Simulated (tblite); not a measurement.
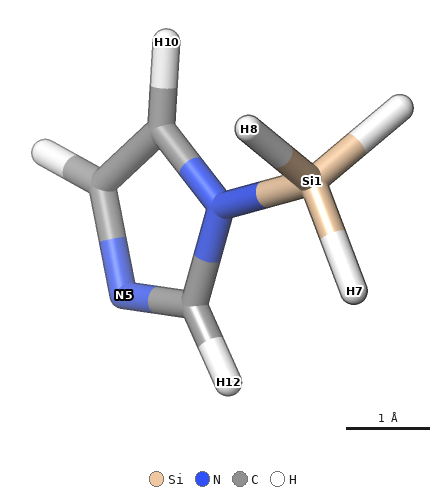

The structure as given in the input (stick view, seen at a tilt; atoms are numbered from 1 in the order of the input).

Molecular dynamics, with input and output: C3H6N2Si

The run: molecular dynamics of C3H6N2Si, SMILES [SiH3]n1ccnc1. Method and program: GFN2-xTB Langevin dynamics, gas phase (tblite 0.8.0).

Input file
```
{"job": {"kind": "md", "xc": "GFN2-xTB", "basis": "xTB", "temperature": 400, "steps": 2000, "every": 50}, "charge": 0, "multiplicity": 1}
Si     1.884260     0.027048     0.008414
N      0.137390    -0.084431    -0.023824
C     -0.756424     0.926888     0.237204
C     -2.002328     0.403102     0.098777
N     -1.910232    -0.914763    -0.243481
C     -0.642257    -1.168572    -0.306997
H      2.344034    -1.312883    -0.339293
H      2.271807     0.426180     1.360512
H      2.275598     1.034126    -0.976702
H     -0.422224     1.910995     0.493739
H     -2.957010     0.873942     0.219858
H     -0.221415    -2.122318    -0.554233
```

The first line tells a small driver script what to run in tblite; the rest is the geometry in Å.

Hardware: 1 CPU thread, shared host.

Run as:
```bash
OMP_NUM_THREADS=1 python <driver script> task.json out
```

The program's output
```
t/fs     T/K      E/eV
    0.0   348.7   -464.92357
   25.0   353.5   -464.70043
   50.0   299.6   -464.34744
   75.0   305.5   -464.28398
  100.0   240.6   -464.37945
  125.0   366.5   -464.33780
  150.0   473.3   -464.23064
  175.0   325.9   -464.38021
  200.0   305.2   -464.27551
  225.0   601.6   -464.45659
  250.0   600.4   -464.60219
  275.0   405.9   -464.31230
  300.0   515.7   -464.32027
  325.0   408.9   -464.19868
  350.0   516.1   -464.07266
  375.0   536.9   -464.29274
  400.0   659.1   -464.23795
  425.0   677.7   -464.03600
  450.0   683.2   -463.79878
  475.0   551.9   -463.93919
  500.0   653.8   -463.96600
  525.0   481.9   -463.74623
  550.0   457.9   -463.89681
  575.0   463.9   -464.09520
  600.0   671.1   -464.21409
  625.0   801.9   -464.15978
  650.0   754.9   -464.22696
  675.0   679.0   -464.20390
  700.0   450.2   -464.12174
  725.0   415.0   -464.06899
  750.0   392.8   -464.44231
  775.0   298.4   -464.48246
  800.0   363.9   -464.56995
  825.0   384.0   -464.45915
  850.0   286.5   -464.47406
  875.0   290.7   -464.38442
  900.0   259.4   -464.39847
  925.0   305.1   -464.46659
  950.0   327.0   -464.21771
  975.0   282.4   -464.34177
 1000.0   380.8   -464.56201
```

Trajectory as extended XYZ (Å, eV, eV/Å), 17 of the 41 frames kept, from step=0 to step=40
```
12
Properties=species:S:1:pos:R:3:forces:R:3 step=0 time_fs=0.0 energy=-464.92357 temperature=348.7
Si    1.8843    0.0270    0.0084    0.0000   0.0019  -0.0007
N     0.1374   -0.0844   -0.0238    0.0019  -0.0036  -0.0013
C    -0.7564    0.9269    0.2372    0.0022  -0.0023   0.0006
C    -2.0023    0.4031    0.0988   -0.0017  -0.0011   0.0012
N    -1.9102   -0.9148   -0.2435   -0.0016  -0.0034  -0.0007
C    -0.6423   -1.1686   -0.3070   -0.0013  -0.0008  -0.0011
H     2.3440   -1.3129   -0.3393    0.0027   0.0066   0.0017
H     2.2718    0.4262    1.3605   -0.0019  -0.0039   0.0037
H     2.2756    1.0341   -0.9767   -0.0015  -0.0022  -0.0044
H    -0.4222    1.9110    0.4937    0.0042   0.0003  -0.0003
H    -2.9570    0.8739    0.2199   -0.0053   0.0062   0.0004
H    -0.2214   -2.1223   -0.5542    0.0024   0.0022   0.0010
12
Properties=species:S:1:pos:R:3:forces:R:3 step=2 time_fs=50.0 energy=-464.34744 temperature=299.6
Si    1.8982   -0.1107    0.0433   -0.8036   0.2611   0.0743
N     0.0945    0.0595   -0.1441    2.9183  -1.6020   0.2669
C    -0.7773    1.0000    0.2276   -0.8166   1.2909   0.2367
C    -2.0303    0.4013    0.1772    2.2927   0.1506  -0.5509
N    -1.8827   -0.8809   -0.2182   -0.0835  -0.5246   0.2374
C    -0.5982   -1.0892   -0.3168   -0.8745  -0.3184  -1.1473
H     2.3636   -1.4610   -0.4825   -0.4182   0.8114   0.5131
H     1.9941    0.1457    1.5438    0.2746  -0.2142  -0.9887
H     2.3908    0.9105   -0.9167    0.0273  -0.1652   0.4378
H    -0.3759    2.0085    0.4579   -0.7524  -0.9609  -0.1484
H    -2.9536    0.8383    0.1021   -1.7550   0.8393   0.4812
H    -0.2010   -1.9825   -0.7970   -0.0092   0.4320   0.5878
12
Properties=species:S:1:pos:R:3:forces:R:3 step=5 time_fs=125.0 energy=-464.33780 temperature=366.5
Si    1.9023   -0.2685    0.0260   -0.2105  -2.1077   1.9884
N     0.1396   -0.1889   -0.0209   -0.1426   0.2726  -0.3684
C    -0.5330    0.9606    0.2173   -1.1619   2.1255   1.4069
C    -1.8847    0.7411    0.1689    0.0949  -1.1657  -1.2018
N    -2.0673   -0.5720   -0.2629    1.4763   0.4709   0.0098
C    -0.8506   -1.0620   -0.3950   -1.0713  -0.2100   0.6133
H     1.8654   -1.8002   -0.0463    0.5124   0.9509  -0.0875
H     2.6772    0.1235    1.3551   -0.9620  -0.2485  -1.2106
H     2.2979    0.5359   -1.0481    0.5684   0.7590  -1.0662
H    -0.1215    1.9136    0.5999    0.2043  -1.0163  -0.4723
H    -2.7519    1.3986    0.1945    0.6274  -0.2717   0.2759
H    -0.6658   -2.0903   -0.6848    0.0646   0.4410   0.1125
12
Properties=species:S:1:pos:R:3:forces:R:3 step=8 time_fs=200.0 energy=-464.27551 temperature=305.2
Si    1.8478   -0.5043   -0.1010    1.0926  -0.2267   0.4316
N     0.1398   -0.1275   -0.0410    0.0424   1.6307   0.8343
C    -0.4996    1.0698    0.4095    1.0862  -0.7415  -1.0750
C    -1.8225    0.8543    0.2884    1.8059  -2.2441  -1.1678
N    -2.0331   -0.4222   -0.2160   -2.3640   1.1389   0.6884
C    -0.9042   -0.9283   -0.3798    2.5187  -3.0058   0.0123
H     2.0193   -1.9443   -0.3770   -0.3645   0.0443   0.4724
H     2.7262   -0.0411    1.0926   -1.0635  -0.3114  -0.8396
H     2.4765   -0.0339   -1.3236   -0.0773   0.6107  -0.2004
H     0.0404    1.9970    0.5041    0.0562  -0.3733   0.4125
H    -2.6340    1.4304    0.3896   -2.3310   1.9803   0.6308
H    -0.6944   -2.0217   -0.5609   -0.4016   1.4979  -0.1994
12
Properties=species:S:1:pos:R:3:forces:R:3 step=10 time_fs=250.0 energy=-464.60219 temperature=600.4
Si    1.8552   -0.3587   -0.1863    0.6241   1.0832   0.2997
N     0.1156   -0.2339   -0.0650    0.8293   0.1869   0.2374
C    -0.4276    0.8308    0.5509   -0.4798   1.1338   0.1733
C    -1.7689    0.7852    0.4408   -0.6057  -0.2166  -0.0138
N    -2.0709   -0.3733   -0.2204   -1.3868   0.0066   0.0820
C    -0.9573   -0.9303   -0.4896    0.9668  -1.8842  -0.7929
H     1.9433   -1.7236   -0.5262    0.3163  -1.1146  -0.4823
H     2.5020   -0.1528    1.1609   -0.4352   0.0215  -0.6154
H     2.4085    0.6616   -1.1695   -0.4464  -0.6351   0.5602
H     0.1879    1.5802    0.9124    0.8349   1.1238   0.7344
H    -2.5502    1.4405    0.8055    0.3576  -0.2341  -0.1625
H    -0.7566   -1.9117   -0.9249   -0.5750   0.5289  -0.0201
12
Properties=species:S:1:pos:R:3:forces:R:3 step=12 time_fs=300.0 energy=-464.32027 temperature=515.7
Si    1.8900   -0.1501   -0.2839   -2.4144  -0.4555  -1.8674
N     0.0802   -0.1690    0.0257    4.6311  -1.4514  -1.7403
C    -0.5344    0.6607    0.8305    0.1228   1.4758   2.2080
C    -1.8324    0.4539    0.5958   -2.7823   0.3647   0.9501
N    -2.0591   -0.4947   -0.3349    1.5027  -0.3499  -0.4165
C    -0.8297   -0.8625   -0.6717   -2.0819   1.6956   1.3768
H     1.9430   -1.2893   -1.2441    0.1566   0.5056   0.2658
H     2.6608   -0.3465    0.8367    1.0368  -0.5824   2.0530
H     2.2857    1.1749   -0.7141   -0.1542   0.2710  -0.3864
H     0.0108    1.1860    1.6186   -0.4465   0.0123  -0.6493
H    -2.6778    0.8554    1.1175   -0.1415   0.3017  -0.0038
H    -0.5839   -1.5586   -1.3601    0.5709  -1.7875  -1.7900
12
Properties=species:S:1:pos:R:3:forces:R:3 step=15 time_fs=375.0 energy=-464.29274 temperature=536.9
Si    1.8511    0.0641   -0.3140   -0.5529  -0.0248   0.8047
N     0.1506   -0.1364    0.0891    1.4642  -0.3678  -3.3601
C    -0.5786    0.1789    1.1281   -3.0606   0.0871   2.0158
C    -1.9030   -0.0565    0.7837    0.4775  -0.0320  -0.5035
N    -1.9862   -0.4446   -0.5716    0.0629   0.5734   3.2267
C    -0.7477   -0.4791   -0.9115   -0.4663   0.5190   1.6841
H     1.9939    0.3899   -1.6887    0.0052  -0.1705  -0.9413
H     2.3783   -1.1503    0.2443    0.4920  -0.4039  -0.0016
H     2.2617    1.2641    0.3511    0.2759   0.4882   0.5454
H    -0.2463    0.5080    2.1112    0.2060  -0.2068  -0.6705
H    -2.7053   -0.0557    1.4936   -0.3454   0.2049  -0.3808
H    -0.5925   -0.8442   -1.8408    1.4414  -0.6668  -2.4190
12
Properties=species:S:1:pos:R:3:forces:R:3 step=18 time_fs=450.0 energy=-463.79878 temperature=683.2
Si    1.8069   -0.0064   -0.1388    2.6187  -0.0945  -3.5394
N     0.1420   -0.2507   -0.1978   -1.2578   0.9695   0.5642
C    -0.4572   -0.4185    1.0156    0.2870  -0.9657   0.3838
C    -1.7553   -0.3621    0.8539   -3.8812   1.1733  -1.8363
N    -2.0450    0.1103   -0.4921   -0.3953  -1.3112   2.5519
C    -0.8995    0.1388   -1.0069    1.7510  -0.4638   0.1039
H     2.4105    0.8301   -1.2828   -0.7701   0.1050   0.6681
H     2.3264   -1.2177   -0.8324   -0.0618  -0.2546   0.8925
H     2.2842    0.6609    0.9953    0.2424   0.2597   1.2927
H     0.0438   -0.6724    1.8933    0.8009  -0.4075   0.8897
H    -2.6397   -0.5929    1.4460    0.6884   0.3315   0.0563
H    -0.5816    0.3289   -1.9638   -0.0222   0.6584  -2.0275
12
Properties=species:S:1:pos:R:3:forces:R:3 step=20 time_fs=500.0 energy=-463.96600 temperature=653.8
Si    1.9509   -0.0565   -0.2020   -1.9369  -0.5262   0.5448
N     0.1271   -0.1571    0.0144    0.2756   3.0057  -1.5968
C    -0.6621   -0.6979    0.9784    3.8863  -3.1462   1.5715
C    -1.8950   -0.5949    0.5815   -3.6933   1.3042  -1.4550
N    -2.0630    0.2695   -0.4858    3.1607   0.0190  -0.1396
C    -0.8023    0.5713   -0.7948    0.1659  -1.5996  -0.1363
H     2.1738    0.9395   -1.2610    0.0439  -0.2189   0.2887
H     2.1242   -1.4776   -0.5868    0.3816   0.3870   0.0252
H     2.3692    0.2631    1.1806    0.1793  -0.0123  -0.4367
H    -0.1873   -1.4449    1.7221   -0.9038   1.5497  -1.1727
H    -2.7938   -1.0710    0.7965   -1.0554  -0.5800   1.2452
H    -0.4478    1.0288   -1.7446   -0.5038  -0.1823   1.2616
12
Properties=species:S:1:pos:R:3:forces:R:3 step=22 time_fs=550.0 energy=-463.89681 temperature=457.9
Si    1.9206   -0.1160   -0.1683   -1.4736  -0.8177   3.9533
N     0.1492   -0.1123    0.0808   -0.2613   3.0876  -1.3374
C    -0.7033   -0.8272    0.8032   -0.9821  -3.4405   0.4131
C    -2.0014   -0.7116    0.3241    0.8342   0.8031   1.2258
N    -1.9461    0.3919   -0.4745   -1.9735   0.4560  -0.8643
C    -0.7394    0.7681   -0.5895    2.8153  -0.3122  -1.0148
H     2.2579    0.5303   -1.3491    0.3729   0.7358  -1.2346
H     2.0926   -1.5338    0.0771    0.4203  -0.4114  -0.5279
H     2.2543    0.3515    1.2958    0.2164   0.1415  -1.3513
H    -0.2776   -1.6086    1.4104   -0.1990  -0.0666   0.1947
H    -2.9694   -1.1805    0.6167    1.3153   0.6259  -0.2764
H    -0.2676    1.5348   -1.2581   -1.0848  -0.8016   0.8200
12
Properties=species:S:1:pos:R:3:forces:R:3 step=25 time_fs=625.0 energy=-464.15978 temperature=801.9
Si    1.9934   -0.2010    0.0089   -2.1238   0.5498   0.1004
N     0.1514   -0.0405   -0.0541   -0.9496  -0.1223  -0.0673
C    -0.7205   -0.8101    0.7081    0.5863  -0.8179   0.6215
C    -2.0374   -0.5522    0.4552    0.9243   0.4025   0.2040
N    -2.0182    0.4100   -0.5261    0.3400  -0.0887   0.1837
C    -0.7568    0.6719   -0.8136   -1.7262   0.5966  -0.2386
H     2.2320    0.9683   -0.7858    0.4357   0.3883  -0.2606
H     2.0373   -1.4697   -0.6248    0.4392  -0.8699  -0.4312
H     2.6212   -0.2218    1.3280   -0.1901   0.0968   0.0071
H    -0.3248   -1.5988    1.3195    0.1859   0.1155   0.2643
H    -2.9008   -0.9251    1.0495    0.8142   0.4693  -1.1183
H    -0.7461    1.4501   -1.5976    1.2641  -0.7200   0.7349
12
Properties=species:S:1:pos:R:3:forces:R:3 step=28 time_fs=700.0 energy=-464.12174 temperature=450.2
Si    1.9240    0.0073   -0.0981   -1.7110   0.4345  -0.3923
N     0.1117   -0.2899   -0.1227    2.0636  -2.0111   1.7445
C    -0.7570   -1.0075    0.7334    1.0235   1.3316  -0.3847
C    -1.9866   -0.4499    0.6259   -0.0726  -1.8230  -0.0695
N    -1.9332    0.4006   -0.4159   -1.7345   1.5417  -0.2696
C    -0.6993    0.5145   -0.7669   -1.1996   1.0343  -1.9467
H     2.0532    1.4465   -0.1644   -0.1828   0.5634   0.2003
H     2.5128   -0.3199   -1.3602    0.1169  -0.7270  -0.5420
H     2.5982   -0.3904    1.0838    0.1318  -0.6181   0.6970
H    -0.4736   -1.8480    1.2625    0.8461  -0.9618   1.0322
H    -2.8730   -0.8887    1.1144    0.4955   0.9086  -0.5618
H    -0.4504    0.9945   -1.7035    0.2230   0.3268   0.4926
12
Properties=species:S:1:pos:R:3:forces:R:3 step=30 time_fs=750.0 energy=-464.44231 temperature=392.8
Si    1.8994    0.0445   -0.1651   -1.3119   0.1408   0.8873
N     0.0963   -0.1465   -0.1737    2.2782  -0.5153  -0.1650
C    -0.5099   -0.8688    0.8312   -0.7542   1.6295  -1.0337
C    -1.8229   -0.5469    0.7211   -1.1742  -1.2317   2.3646
N    -2.0434    0.2058   -0.3511   -1.5302   0.7790  -0.3918
C    -0.8942    0.4338   -0.8740    0.3041   0.6755  -0.9346
H     2.2017    1.4778    0.1261   -0.0623  -0.5217  -0.1661
H     2.1994   -0.3651   -1.5160    0.4130  -0.1468  -0.1923
H     2.1911   -0.7851    1.0732    0.1869   0.4275  -0.9288
H     0.0575   -1.4780    1.4362    0.6361  -0.8319   1.1292
H    -2.6094   -0.7392    1.4855    0.5835  -0.1213  -1.0966
H    -0.8159    1.0206   -1.7879    0.4312  -0.2838   0.5278
12
Properties=species:S:1:pos:R:3:forces:R:3 step=32 time_fs=800.0 energy=-464.56995 temperature=363.9
Si    1.8500    0.1829   -0.2689   -0.1754   0.1274  -0.6790
N     0.1399   -0.0759   -0.0680   -0.3780  -0.0229  -0.3003
C    -0.4499   -0.8169    0.9168    1.9619  -0.7259   1.3011
C    -1.7669   -0.7247    0.7372   -0.7106  -0.1390  -0.2512
N    -2.0817    0.0074   -0.3762    0.4551   0.0919   0.4708
C    -0.9202    0.3722   -0.8089    0.9774   1.7330  -1.1792
H     2.1996    1.2699    0.6481    0.1387   0.0344  -0.1450
H     1.9234    0.4834   -1.7487    0.2067  -0.1406   0.8577
H     2.3452   -1.1035    0.2068    0.3239   0.0036  -0.1432
H     0.1471   -1.3721    1.6992   -0.8415   0.8985  -1.1652
H    -2.4444   -1.1382    1.4083   -1.3418  -0.5209   0.4525
H    -0.6920    1.1545   -1.5909   -0.6165  -1.3396   0.7810
12
Properties=species:S:1:pos:R:3:forces:R:3 step=35 time_fs=875.0 energy=-464.38442 temperature=290.7
Si    1.8060    0.3757   -0.3529    0.2966   1.9983  -0.2735
N     0.1816   -0.0363   -0.0668   -3.8763  -1.0295  -0.6703
C    -0.2896   -0.9813    0.8125   -1.0597  -0.3090   0.8896
C    -1.6694   -0.9755    0.7699   -0.1585   0.0888   0.2773
N    -2.1344   -0.0805   -0.1805    1.1371  -1.1983   0.4996
C    -1.0658    0.3531   -0.7190    2.4133   2.2581  -0.2047
H     2.6401    0.0694    0.7757    0.0928   0.0373   0.5802
H     1.6045    1.8524   -0.6764    0.3855  -0.8443   0.1977
H     2.3499   -0.3661   -1.4250    0.3427  -0.5778  -1.0302
H     0.3303   -1.5946    1.4799   -0.2750   0.6309  -0.6034
H    -2.4282   -1.4610    1.3863    0.6907  -0.0373  -0.2792
H    -1.0278    1.1910   -1.4503    0.0108  -1.0170   0.6169
12
Properties=species:S:1:pos:R:3:forces:R:3 step=38 time_fs=950.0 energy=-464.21771 temperature=327.0
Si    1.7542    0.4581   -0.3631   -0.0933   2.3709   1.7919
N     0.1350   -0.1259   -0.0674   -0.1289   1.1933  -0.6196
C    -0.3085   -1.0492    0.8509    0.6417   1.0307  -0.2187
C    -1.6516   -1.0109    0.7991   -0.8155   0.2010  -0.8649
N    -2.0900   -0.1511   -0.2419    1.5584   0.0027   1.3326
C    -0.9861    0.4255   -0.6781   -0.3473  -1.4352   0.5230
H     2.6529   -0.1410    0.5459    0.4979  -0.5606   0.8700
H     2.1501    1.9862   -0.3463   -0.7948  -1.2197   0.1627
H     1.9740    0.0427   -1.6299    0.5901  -0.9554  -3.1286
H     0.4507   -1.5139    1.4565   -0.4477  -0.1531   0.0374
H    -2.2651   -1.5774    1.4831   -0.4120   0.2032  -0.6045
H    -0.8855    1.1670   -1.4833   -0.2486  -0.6778   0.7187
12
Properties=species:S:1:pos:R:3:forces:R:3 step=40 time_fs=1000.0 energy=-464.56201 temperature=380.8
Si    1.7990    0.3832   -0.3548    0.3165  -0.9366  -1.0893
N     0.1340   -0.0108   -0.0240    0.5470  -1.1220   1.7516
C    -0.3786   -0.9019    0.9146    0.7544  -0.5097   1.0323
C    -1.7363   -0.9884    0.7437    1.3976   0.1225   0.0645
N    -2.0705   -0.2080   -0.2959    1.0655   1.7944  -1.0644
C    -0.9258    0.3886   -0.6809   -3.2187   0.2638  -1.4592
H     2.5631   -0.0679    0.7721    0.1703  -0.1188   0.3624
H     1.9834    1.7297   -0.7551   -0.1323   1.1662   0.1744
H     2.1785   -0.2518   -1.6628   -0.1783  -0.2000   0.5731
H     0.2677   -1.3704    1.6742   -0.4400   0.3644  -0.7025
H    -2.4571   -1.5148    1.3295   -0.0620  -0.1665  -0.0987
H    -0.8591    1.1463   -1.4724   -0.2201  -0.6577   0.4558
```

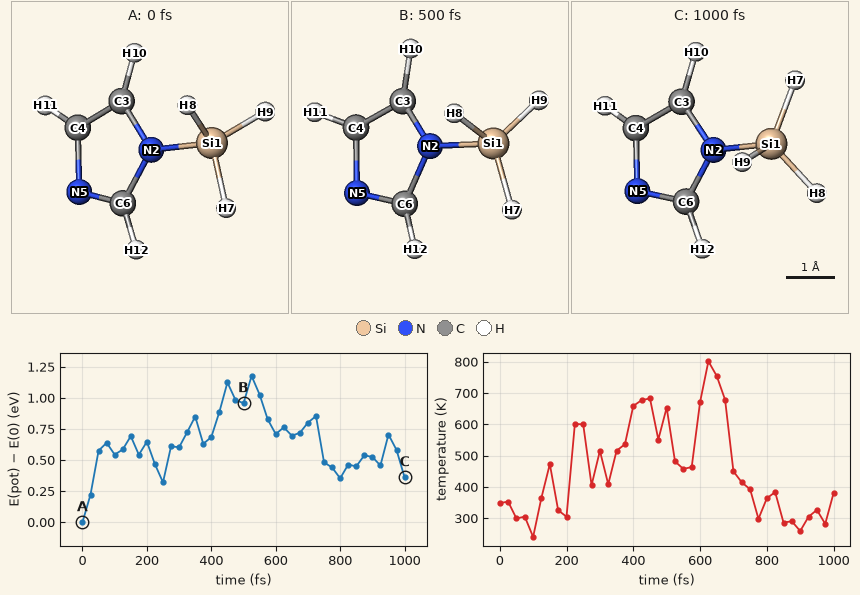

Frames of the molecular dynamics (ball-and-stick, seen at a tilt) above the curves, on which the letters mark them. The trajectory kept here has 41 frames over 1000 fs. The temperature starts at 349 K, ranges from 241 to 802 K and averages 448 K over the second half. The potential energy ends 0.362 eV above its first value. After an unweighted best fit of the last frame on the first, the root-mean-square displacement is 1.36 Å, and H7 has moved furthest (2.73 Å).

Key numbers

| quantity | value |
| --- | --- |
| outcome | finished |
| mean temperature over the second half | 448 K |
| trajectory | 41 frames kept, 1000 fs |
| wall time | 34 s |
| peak memory | 0.18 GiB |
